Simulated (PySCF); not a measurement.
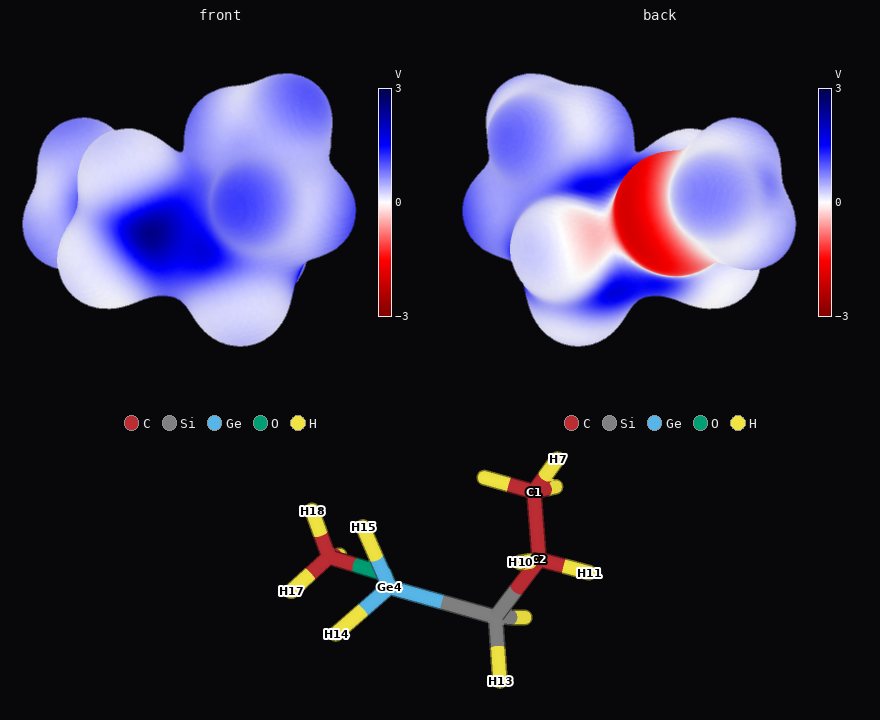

Figure 1: C$_{3}$H$_{12}$GeOSi (SMILES CC[SiH2][GeH2][O]C). The molecular electrostatic potential painted on the density surface at 0.004 e/bohr³, seen from the front and from behind; red is negative and blue positive. The bare structure is drawn below in the same view.

Geometry: GFN2-xTB.

These are results of wB97X-D/def2-SVPD, SCF density, gas phase (PySCF), not measurements.

```xyz
18

C    -2.2940    0.9219    0.3066
C    -2.4150   -0.5134   -0.1946
Si   -0.7569   -1.4514   -0.0889
Ge    0.8960   -0.2944   -1.2901
O     2.0560    0.0463    0.0180
C     3.2877    0.6934   -0.1727
H    -3.2376    1.4548    0.2008
H    -2.0109    0.9375    1.3568
H    -1.5343    1.4614   -0.2602
H    -2.7689   -0.5041   -1.2280
H    -3.1741   -1.0370    0.3876
H    -0.3450   -1.5754    1.3120
H    -0.9319   -2.8002   -0.6487
H     1.7240   -0.9909   -2.3778
H     0.6309    1.0611   -1.9663
H     3.8096    0.6972    0.7864
H     3.9050    0.1734   -0.9112
H     3.1508    1.7264   -0.5063
```

### Describe the electrostatic potential map.

The most negative region (about −1.9 V) lies over O5, the most positive (about +2.3 V) over Ge4. O5 is a likely acceptor of a hydrogen bond.

Time and hardware: the TDDFT wB97X-D/def2-SVPD run behind this (18 atoms in its input) took 2.3 min on one thread of Arm Neoverse N1, with a peak memory of 1.1 GiB. The host was shared with other jobs.
